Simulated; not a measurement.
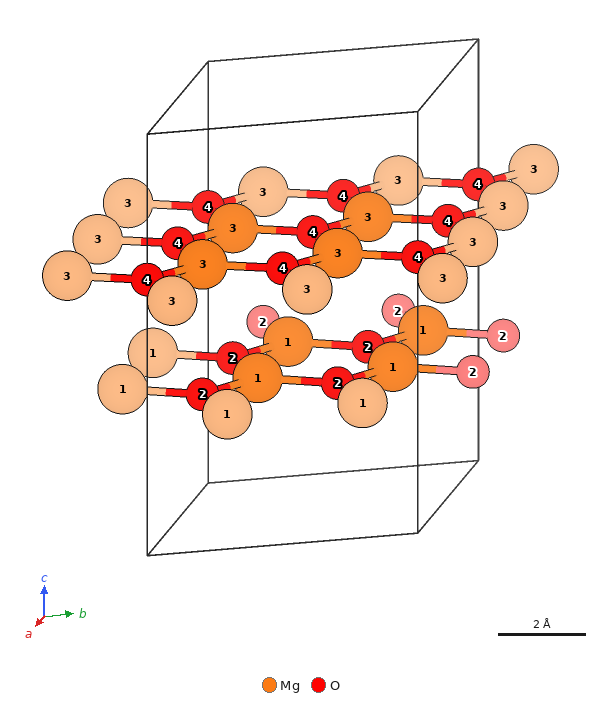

The starting structure (ball-and-stick view of the 2 × 2 repeat of the cell, with the vacuum cut short, seen slightly off an axis; neighbours outside the cell are drawn fainter; atoms are numbered from 1 in the order of the input). An atom can appear more than once, as a periodic image.

**Geometry relaxation, with input and output: MgO (part 1 of 3)**

- system: MgO (slab, 4 atoms in the cell)
- method: DFT PBE+D3(BJ), scalar-relativistic, plane waves, PAW, PAW set soft_1, no spin polarisation

The input holds or restrains some coordinates. Forces given for the steps count only the free coordinates. Figures and captions count atoms from 1; the log counts them from 0 in places.

## What the program printed
```
Engine: dft, x86_64-unknown-linux-gnu
Pseudopotentials: kind: paw
Pseudopotential: Mg, paw, valence charge 10, recommended cutoff 420 eV (normal), [file]
Pseudopotential: O, paw, valence charge 6, recommended cutoff 420 eV (normal), [file]
Functional definition: PBE
  parameter kappa = 0.804
  parameter beta = 0.06672455060314922
  exchange = pbe_x(kappa = kappa, mu = beta*pi^2/3)
  correlation = pbe_c(beta = beta)
Crystal: 4 atoms, lattice volume = 164.495 Å³
Basis set: ecut = 420 eV, 3287 PW (Γ), exchange–correlation on 48×48×240 points (8 copies of the dense FFT grid, shifted against one another)
Bands: 20, of which v1, the nominal top of the filled ones, is band 16 counted from 1 (15 counted from 0)
Symmetry: 6 space group operations
Space group: P3m1 (ITA 156), of the structure as read, at distance tolerance 5.5e-5 Å
k-points: 12 of 81 (time reversal used)
Non-local potential: Mg, projectors of the file, l = 0: 3, l = 1: 2, l = 2: 1
Non-local potential: O, projectors of the file, l = 0: 2, l = 1: 2, l = 2: 1
PAW form: soft (Blöchl's): semilocal exchange-correlation on the pseudo side does not see the compensation charge
PAW one-centre angular grid: Mg, 110 points (default); XC on 64 Gauss nodes
PAW one-centre angular grid: O, 110 points (default); XC on 64 Gauss nodes
Initial density: superposition of atomic densities (neutral atoms: chi_scale 0, normalization atom)
Initial wavefunctions: pseudopotential atomic-orbital guess
Functional: x = pbe(κ = 0.804, μ = 0.2195149727645171), c = pbe(β = 0.06672455060314922)
SCF iter   1: F=—  HF=-4993.030808 eV  |F-HF|=—  |Δ(HF+E_count)|=         —  Δρ=1.02e-1  dr2=2.05e1  ethr=3.10e-3  p=-0.000 e·Å  D=-8.93e-7 V/Å  ΔV_dip=0.00 eV  dr2_dipole=1.07e-4  V_vac-E_F(+/−)=9.25/9.25 eV  ⟨swp⟩=6.8  Hψ=1266  notcnv=0
efield: sawtooth ramp at fractional position 0.8261 (placed from the atoms, in the widest stretch of the axis that holds none; the zero of the levels goes with the place), width 0.0400; the density the first Hamiltonian is built on has a dipole p = -0.000 e·Å; the dipole correction subtracts the counter field D = -8.93e-7 V/Å, which shifts the + side's vacuum level by +0.00 eV against the − side's; the planar-averaged density in the ramp window peaks in size at 1.9e-6 e/Å³
preconditioner: auto → none  [insulator: Δε(μ)=6.251 eV  Ē_g=15.120 eV  σ=0.050 eV  W_gap=1.00  n_scr=10 (ndim 8)  ℏωp=11.6 eV  f_vac=0.581  D(μ)=0.00/eV (n_scr^D=0)  ε∞_Penn≈1.6]
SCF iter   2: F=—  HF=-4989.110837 eV  |F-HF|=—  |Δ(HF+E_count)|=    3.92e0  Δρ=8.96e-2  dr2=8.42e0  ethr=3.10e-3  p=-0.007 e·Å  D=-7.67e-3 V/Å  ΔV_dip=0.13 eV  dr2_dipole=9.82e-5  V_vac-E_F(+/−)=3.73/3.60 eV  ⟨swp⟩=4.3  Hψ=664  notcnv=0
SCF iter   3: F=—  HF=-4987.161333 eV  |F-HF|=—  |Δ(HF+E_count)|=    1.95e0  Δρ=1.46e-2  dr2=3.99e-1  ethr=3.10e-3  p=-0.010 e·Å  D=-1.09e-2 V/Å  ΔV_dip=0.19 eV  dr2_dipole=2.79e-6  V_vac-E_F(+/−)=5.28/5.09 eV  ⟨swp⟩=3.1  Hψ=519  notcnv=0
SCF iter   4: F=—  HF=-4987.167916 eV  |F-HF|=—  |Δ(HF+E_count)|=   6.58e-3  Δρ=9.29e-3  dr2=2.93e-1  ethr=1.25e-3  p=-0.007 e·Å  D=-7.69e-3 V/Å  ΔV_dip=0.13 eV  dr2_dipole=4.86e-5  V_vac-E_F(+/−)=3.01/2.87 eV  ⟨swp⟩=4.5  Hψ=578  notcnv=0
SCF iter   5: F=—  HF=-4987.119565 eV  |F-HF|=—  |Δ(HF+E_count)|=   4.84e-2  Δρ=5.97e-3  dr2=1.07e-1  ethr=9.16e-4  p=-0.009 e·Å  D=-1.02e-2 V/Å  ΔV_dip=0.18 eV  dr2_dipole=8.59e-6  V_vac-E_F(+/−)=3.48/3.30 eV  ⟨swp⟩=2.5  Hψ=376  notcnv=0
SCF iter   6: F=—  HF=-4987.094190 eV  |F-HF|=—  |Δ(HF+E_count)|=   2.54e-2  Δρ=1.86e-3  dr2=9.69e-3  ethr=3.36e-4  p=-0.010 e·Å  D=-1.14e-2 V/Å  ΔV_dip=0.20 eV  dr2_dipole=2.17e-7  V_vac-E_F(+/−)=3.91/3.71 eV  ⟨swp⟩=3.3  Hψ=364  notcnv=0
SCF iter   7: F=—  HF=-4987.091942 eV  |F-HF|=—  |Δ(HF+E_count)|=   2.25e-3  Δρ=6.26e-4  dr2=9.15e-4  ethr=3.03e-5  p=-0.010 e·Å  D=-1.08e-2 V/Å  ΔV_dip=0.19 eV  dr2_dipole=8.91e-6  V_vac-E_F(+/−)=4.04/3.85 eV  ⟨swp⟩=2.1  Hψ=363  notcnv=0
SCF iter   8: F=—  HF=-4987.091706 eV  |F-HF|=—  |Δ(HF+E_count)|=   2.36e-4  Δρ=8.22e-5  dr2=2.06e-5  ethr=2.86e-6  p=-0.011 e·Å  D=-1.22e-2 V/Å  ΔV_dip=0.21 eV  dr2_dipole=7.04e-7  V_vac-E_F(+/−)=4.09/3.88 eV  ⟨swp⟩=2.0  Hψ=323  notcnv=0
SCF iter   9: F=—  HF=-4987.091834 eV  |F-HF|=—  |Δ(HF+E_count)|=   1.28e-4  Δρ=1.56e-5  dr2=7.33e-7  ethr=6.43e-8  p=-0.011 e·Å  D=-1.16e-2 V/Å  ΔV_dip=0.20 eV  dr2_dipole=2.48e-7  V_vac-E_F(+/−)=4.10/3.89 eV  ⟨swp⟩=2.0  Hψ=348  notcnv=0
SCF iter  10: F=-4987.091834 eV  HF=-4987.091834 eV  |F-HF|=1.97e-8  |Δ(HF+E_count)|=   5.32e-8  Δρ=5.72e-6  dr2=2.50e-8  ethr=7.03e-10  p=-0.011 e·Å  D=-1.18e-2 V/Å  ΔV_dip=0.21 eV  dr2_dipole=7.56e-11  V_vac-E_F(+/−)=4.10/3.89 eV  ⟨swp⟩=13.6  Hψ=2104  notcnv=0
SCF 1 converged in 10 iterations: F = -4987.091834 eV  dr2 = 2.50e-8
  greatest PAW one-centre occupation: 1.000 electrons in one spin orbital (limit 2), on the Mg atom at site 0 (counted from 0), in its partial waves of l = 1
relax step   1: F+E_penalty+E_count = -4987.09183430 eV  Δ(F+E_penalty+E_count) = +0.000e0 eV  max|allowed force component| = 2.434e-1 eV/Å  Δτ_max = 0.0000 Å  (10 SCF iters, dr2 threshold 2.25e-7 eV, accepted)
Initial density: handed on by an earlier stage of this run
Initial wavefunctions: those handed on with the density
iter 1 solved again at ethr=7.34e-4 eV; its pass at ethr=3.10e-3 eV (dr2=2.35e-1 eV) is discarded
SCF iter   1: F=—  HF=-4987.197637 eV  |F-HF|=—  |Δ(HF+E_count)|=         —  Δρ=8.97e-3  dr2=2.39e-1  ethr=7.34e-4  p=-0.011 e·Å  D=-1.18e-2 V/Å  ΔV_dip=0.21 eV  dr2_dipole=3.25e-5  V_vac-E_F(+/−)=4.10/3.89 eV  ⟨swp⟩=1.0  Hψ=1224  notcnv=0
efield: sawtooth ramp at fractional position 0.8261 (handed on by an earlier solve), width 0.0400; the density the first Hamiltonian is built on has a dipole p = -0.011 e·Å; the dipole correction subtracts the counter field D = -1.18e-2 V/Å, which shifts the + side's vacuum level by +0.21 eV against the − side's; the planar-averaged density in the ramp window peaks in size at 9.9e-6 e/Å³
preconditioner: auto → none  [insulator: Δε(μ)=3.129 eV  Ē_g=11.595 eV  σ=0.050 eV  W_gap=1.00  n_scr=10 (ndim 8)  ℏωp=11.6 eV  f_vac=0.647  D(μ)=0.00/eV (n_scr^D=0)  ε∞_Penn≈2.0]
SCF iter   2: F=—  HF=-4987.142902 eV  |F-HF|=—  |Δ(HF+E_count)|=   5.47e-2  Δρ=4.11e-3  dr2=3.31e-2  ethr=7.34e-4  p=-0.015 e·Å  D=-1.60e-2 V/Å  ΔV_dip=0.28 eV  dr2_dipole=3.45e-4  V_vac-E_F(+/−)=3.69/3.41 eV  ⟨swp⟩=2.6  Hψ=404  notcnv=0
SCF iter   3: F=—  HF=-4987.142550 eV  |F-HF|=—  |Δ(HF+E_count)|=   3.52e-4  Δρ=2.21e-3  dr2=7.20e-3  ethr=1.04e-4  p=-0.025 e·Å  D=-2.78e-2 V/Å  ΔV_dip=0.49 eV  dr2_dipole=3.49e-4  V_vac-E_F(+/−)=4.09/3.60 eV  ⟨swp⟩=2.4  Hψ=460  notcnv=0
SCF iter   4: F=—  HF=-4987.143465 eV  |F-HF|=—  |Δ(HF+E_count)|=   9.15e-4  Δρ=1.48e-3  dr2=3.68e-3  ethr=2.25e-5  p=-0.040 e·Å  D=-4.36e-2 V/Å  ΔV_dip=0.76 eV  dr2_dipole=9.09e-5  V_vac-E_F(+/−)=4.26/3.49 eV  ⟨swp⟩=2.2  Hψ=375  notcnv=0
SCF iter   5: F=—  HF=-4987.143248 eV  |F-HF|=—  |Δ(HF+E_count)|=   2.17e-4  Δρ=3.62e-4  dr2=1.17e-4  ethr=1.15e-5  p=-0.038 e·Å  D=-4.21e-2 V/Å  ΔV_dip=0.74 eV  dr2_dipole=1.50e-6  V_vac-E_F(+/−)=4.28/3.54 eV  ⟨swp⟩=2.0  Hψ=376  notcnv=0
SCF iter   6: F=—  HF=-4987.143338 eV  |F-HF|=—  |Δ(HF+E_count)|=   8.97e-5  Δρ=1.15e-4  dr2=2.48e-5  ethr=3.65e-7  p=-0.040 e·Å  D=-4.45e-2 V/Å  ΔV_dip=0.78 eV  dr2_dipole=3.05e-6  V_vac-E_F(+/−)=4.31/3.53 eV  ⟨swp⟩=2.0  Hψ=350  notcnv=0
SCF iter   7: F=-4987.143340 eV  HF=-4987.143340 eV  |F-HF|=6.82e-7  |Δ(HF+E_count)|=   1.82e-6  Δρ=2.67e-5  dr2=7.24e-7  ethr=1.16e-8  p=-0.040 e·Å  D=-4.39e-2 V/Å  ΔV_dip=0.77 eV  dr2_dipole=1.06e-8  V_vac-E_F(+/−)=4.30/3.54 eV  ⟨swp⟩=11.9  Hψ=2056  notcnv=0
SCF 2 converged in 7 iterations: F = -4987.143340 eV  dr2 = 7.24e-7
relax step   2: F+E_penalty+E_count = -4987.14334037 eV  Δ(F+E_penalty+E_count) = -5.151e-2 eV  max|allowed force component| = 1.629e-1 eV/Å  Δτ_max = 0.1947 Å  (7 SCF iters, dr2 threshold 3.70e-6 eV, accepted)
iter 1 solved again at ethr=7.69e-4 eV; its pass at ethr=3.10e-3 eV (dr2=2.46e-1 eV) is discarded
SCF iter   1: F=—  HF=-4987.251634 eV  |F-HF|=—  |Δ(HF+E_count)|=         —  Δρ=9.28e-3  dr2=2.49e-1  ethr=7.69e-4  p=-0.040 e·Å  D=-4.39e-2 V/Å  ΔV_dip=0.77 eV  dr2_dipole=2.97e-4  V_vac-E_F(+/−)=4.32/3.56 eV  ⟨swp⟩=1.0  Hψ=1240  notcnv=0
efield: sawtooth ramp at fractional position 0.8261 (handed on by an earlier solve), width 0.0400; the density the first Hamiltonian is built on has a dipole p = -0.040 e·Å; the dipole correction subtracts the counter field D = -4.39e-2 V/Å, which shifts the + side's vacuum level by +0.77 eV against the − side's; the planar-averaged density in the ramp window peaks in size at 1.3e-5 e/Å³
preconditioner: auto → none  [insulator: Δε(μ)=3.016 eV  Ē_g=11.662 eV  σ=0.050 eV  W_gap=1.00  n_scr=10 (ndim 8)  ℏωp=11.6 eV  f_vac=0.658  D(μ)=0.00/eV (n_scr^D=0)  ε∞_Penn≈2.0]
SCF iter   2: F=—  HF=-4987.191523 eV  |F-HF|=—  |Δ(HF+E_count)|=   6.01e-2  Δρ=3.94e-3  dr2=2.92e-2  ethr=7.69e-4  p=-0.028 e·Å  D=-3.11e-2 V/Å  ΔV_dip=0.54 eV  dr2_dipole=9.53e-4  V_vac-E_F(+/−)=3.80/3.25 eV  ⟨swp⟩=3.2  Hψ=440  notcnv=0
SCF iter   3: F=—  HF=-4987.191771 eV  |F-HF|=—  |Δ(HF+E_count)|=   2.48e-4  Δρ=2.13e-3  dr2=6.40e-3  ethr=9.14e-5  p=-0.047 e·Å  D=-5.15e-2 V/Å  ΔV_dip=0.90 eV  dr2_dipole=1.70e-4  V_vac-E_F(+/−)=4.25/3.35 eV  ⟨swp⟩=2.5  Hψ=432  notcnv=0
SCF iter   4: F=—  HF=-4987.192878 eV  |F-HF|=—  |Δ(HF+E_count)|=   1.11e-3  Δρ=1.53e-3  dr2=3.99e-3  ethr=2.00e-5  p=-0.058 e·Å  D=-6.43e-2 V/Å  ΔV_dip=1.13 eV  dr2_dipole=9.79e-5  V_vac-E_F(+/−)=4.40/3.27 eV  ⟨swp⟩=2.2  Hψ=383  notcnv=0
SCF iter   5: F=—  HF=-4987.192418 eV  |F-HF|=—  |Δ(HF+E_count)|=   4.60e-4  Δρ=3.63e-4  dr2=1.30e-4  ethr=1.25e-5  p=-0.056 e·Å  D=-6.21e-2 V/Å  ΔV_dip=1.09 eV  dr2_dipole=5.73e-6  V_vac-E_F(+/−)=4.41/3.32 eV  ⟨swp⟩=2.0  Hψ=339  notcnv=0
SCF iter   6: F=—  HF=-4987.192572 eV  |F-HF|=—  |Δ(HF+E_count)|=   1.54e-4  Δρ=1.21e-4  dr2=2.38e-5  ethr=4.07e-7  p=-0.059 e·Å  D=-6.50e-2 V/Å  ΔV_dip=1.14 eV  dr2_dipole=2.75e-6  V_vac-E_F(+/−)=4.44/3.31 eV  ⟨swp⟩=2.0  Hψ=381  notcnv=0
SCF iter   7: F=-4987.192580 eV  HF=-4987.192580 eV  |F-HF|=7.82e-7  |Δ(HF+E_count)|=   7.16e-6  Δρ=2.78e-5  dr2=7.41e-7  ethr=5.18e-9  p=-0.059 e·Å  D=-6.46e-2 V/Å  ΔV_dip=1.13 eV  dr2_dipole=1.24e-8  V_vac-E_F(+/−)=4.44/3.31 eV  ⟨swp⟩=11.7  Hψ=2071  notcnv=0
SCF 3 converged in 7 iterations: F = -4987.192580 eV  dr2 = 7.41e-7
relax step   3: F+E_penalty+E_count = -4987.19258041 eV  Δ(F+E_penalty+E_count) = -4.924e-2 eV  max|allowed force component| = 1.427e-1 eV/Å  Δτ_max = 0.1950 Å  (7 SCF iters, dr2 threshold 1.66e-6 eV, accepted)
iter 1 solved again at ethr=8.75e-4 eV; its pass at ethr=3.10e-3 eV (dr2=2.80e-1 eV) is discarded
SCF iter   1: F=—  HF=-4987.307804 eV  |F-HF|=—  |Δ(HF+E_count)|=         —  Δρ=9.99e-3  dr2=2.82e-1  ethr=8.75e-4  p=-0.059 e·Å  D=-6.46e-2 V/Å  ΔV_dip=1.13 eV  dr2_dipole=7.83e-3  V_vac-E_F(+/−)=4.47/3.34 eV  ⟨swp⟩=1.0  Hψ=1208  notcnv=0
efield: sawtooth ramp at fractional position 0.8261 (handed on by an earlier solve), width 0.0400; the density the first Hamiltonian is built on has a dipole p = -0.059 e·Å; the dipole correction subtracts the counter field D = -6.46e-2 V/Å, which shifts the + side's vacuum level by +1.13 eV against the − side's; the planar-averaged density in the ramp window peaks in size at 3.4e-7 e/Å³
preconditioner: auto → none  [insulator: Δε(μ)=2.962 eV  Ē_g=11.758 eV  σ=0.050 eV  W_gap=1.00  n_scr=10 (ndim 8)  ℏωp=11.6 eV  f_vac=0.668  D(μ)=0.00/eV (n_scr^D=0)  ε∞_Penn≈2.0]
SCF iter   2: F=—  HF=-4987.234758 eV  |F-HF|=—  |Δ(HF+E_count)|=   7.30e-2  Δρ=3.44e-3  dr2=2.85e-2  ethr=8.75e-4  p=0.001 e·Å  D=1.06e-3 V/Å  ΔV_dip=-0.02 eV  dr2_dipole=5.84e-3  V_vac-E_F(+/−)=3.54/3.56 eV  ⟨swp⟩=3.6  Hψ=596  notcnv=0
SCF iter   3: F=—  HF=-4987.232529 eV  |F-HF|=—  |Δ(HF+E_count)|=   2.23e-3  Δρ=1.94e-3  dr2=5.53e-3  ethr=8.89e-5  p=-0.044 e·Å  D=-4.85e-2 V/Å  ΔV_dip=0.85 eV  dr2_dipole=4.04e-5  V_vac-E_F(+/−)=4.20/3.35 eV  ⟨swp⟩=3.0  Hψ=484  notcnv=0
SCF iter   4: F=—  HF=-4987.233520 eV  |F-HF|=—  |Δ(HF+E_count)|=   9.91e-4  Δρ=8.88e-4  dr2=1.27e-3  ethr=1.73e-5  p=-0.042 e·Å  D=-4.64e-2 V/Å  ΔV_dip=0.81 eV  dr2_dipole=6.53e-5  V_vac-E_F(+/−)=4.25/3.43 eV  ⟨swp⟩=2.4  Hψ=387  notcnv=0
SCF iter   5: F=—  HF=-4987.233557 eV  |F-HF|=—  |Δ(HF+E_count)|=   3.73e-5  Δρ=2.77e-4  dr2=8.47e-5  ethr=3.97e-6  p=-0.048 e·Å  D=-5.24e-2 V/Å  ΔV_dip=0.92 eV  dr2_dipole=6.23e-7  V_vac-E_F(+/−)=4.32/3.40 eV  ⟨swp⟩=2.0  Hψ=332  notcnv=0
SCF iter   6: F=—  HF=-4987.233611 eV  |F-HF|=—  |Δ(HF+E_count)|=   5.34e-5  Δρ=1.41e-4  dr2=2.65e-5  ethr=2.65e-7  p=-0.049 e·Å  D=-5.39e-2 V/Å  ΔV_dip=0.94 eV  dr2_dipole=1.42e-7  V_vac-E_F(+/−)=4.33/3.39 eV  ⟨swp⟩=2.0  Hψ=334  notcnv=0
SCF iter   7: F=-4987.233610 eV  HF=-4987.233609 eV  |F-HF|=5.69e-7  |Δ(HF+E_count)|=   1.61e-6  Δρ=2.53e-5  dr2=5.83e-7  ethr=2.85e-8  p=-0.049 e·Å  D=-5.38e-2 V/Å  ΔV_dip=0.94 eV  dr2_dipole=4.90e-9  V_vac-E_F(+/−)=4.34/3.40 eV  ⟨swp⟩=14.6  Hψ=2355  notcnv=0
SCF 4 converged in 7 iterations: F = -4987.233610 eV  dr2 = 5.83e-7
```

Time and hardware: a run of the PBE+D3(BJ) relaxation behind this (4 atoms in its input) took 24 s of wall time on one thread of AMD EPYC 7R43 (Zen 3), with a peak memory of 0.41 GiB. The command was `dft run input.yaml --threads 1 --pin off --max-ram 3072MiB --backend cpu --events-out ev --progress --plain --runs-dir out`. The host was shared, and the program was a development build.
